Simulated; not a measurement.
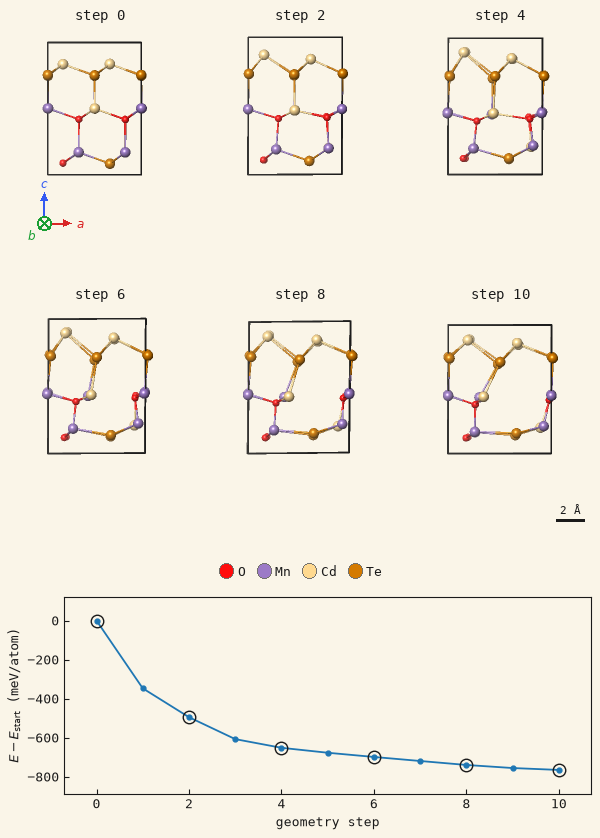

Frames of a relaxation of a crystal of MnCdTeO (a generated structure, set up in P1) (coarse preliminary run), marked on the history of the run. A ball-and-stick model of the cell of the calculation (origin shifted), seen along the b axis.

Case: elements placed on the zinc blende lattice at random.

Computed with DFT PBE, scalar-relativistic, plane waves, PAW. (plane-wave cutoff 420 eV; k-point mesh 2 × 2 × 2; occupations gaussian; smearing width 0.1 eV; mesh shifted by (0.5, 0.5, 0.5); collinear spin; cell and atoms relaxed; force threshold 0.04 eV/Å; at most 50 steps)

Question: What happens along the run?

Answer: The run was cut off at its time limit before the relaxation converged, so the last structure is only a point on the way. The energy falls by 765 meV per atom in 10 geometry steps. Largest force component: 5.6 eV/Å at the start, 0.32 eV/Å at the end. The pressure goes from 13.62 to −0.27 GPa. The largest move relative to the cell is that of a Mn atom, 1.61 Å roughly along [−3 −1 −1]. By element the largest moves are Mn 1.61 Å, Cd 1.32 Å, O 1.26 Å, Te 0.76 Å. The drawn cell changes as follows: a 7.953 → 8.588 Å (+8.0 %), b 7.953 → 7.934 Å (−0.2 %), c 9.740 → 9.474 Å (−2.7 %), α 90.0° → 89.7°, β 90.0° → 89.9°, γ 120.0° → 117.7°; the volume changes by +7.2 %. Among the contacts that change: Mn–O 2.370 → 5.223 Å, Cd–O 2.409 → 4.836 Å, Mn–O 4.688 → 2.476 Å, Cd–O 4.727 → 2.702 Å. New bonds form, among them: Mn–O (4.69 → 2.48 Å). Bonds break, among them: Cd–O (2.41 → 4.84 Å), Mn–O (2.37 → 5.22 Å). Bond angles that change, for instance: Mn–O–Mn 107.6° → 164.7°, O–Mn–O 106.7° → 162.4°, O–Mn–O 109.1° → 159.8°. The space group stays P1 (No. 1). From step 0 to 2: Cd atoms move most (0.37 Å), volume +3.2 %, energy −495 meV per atom. From step 2 to 4: a Mn atom moves most (0.39 Å), volume −2.8 %, energy −157 meV per atom. From step 4 to 6: a Mn atom moves most (0.41 Å), volume +1.5 %, energy −46.9 meV per atom. From step 6 to 8: O and Mn atoms move most (0.42 Å), volume +3.6 %, energy −41.0 meV per atom. From step 8 to 10: a Cd atom moves most (0.43 Å), volume +1.5 %, energy −25.5 meV per atom.

Run time: the PBE cell relaxation behind this (24 atoms in its input) was stopped at its time limit after 12 min of wall time on 4 threads of Arm Neoverse V2, with a peak memory of 2.7 GiB. Launch command: `dft run input.yaml --threads 4 --pin off --max-ram 9216MiB --backend cpu --events-out ev --progress --plain --runs-dir out`. The host was shared with other jobs. The program was a development build.
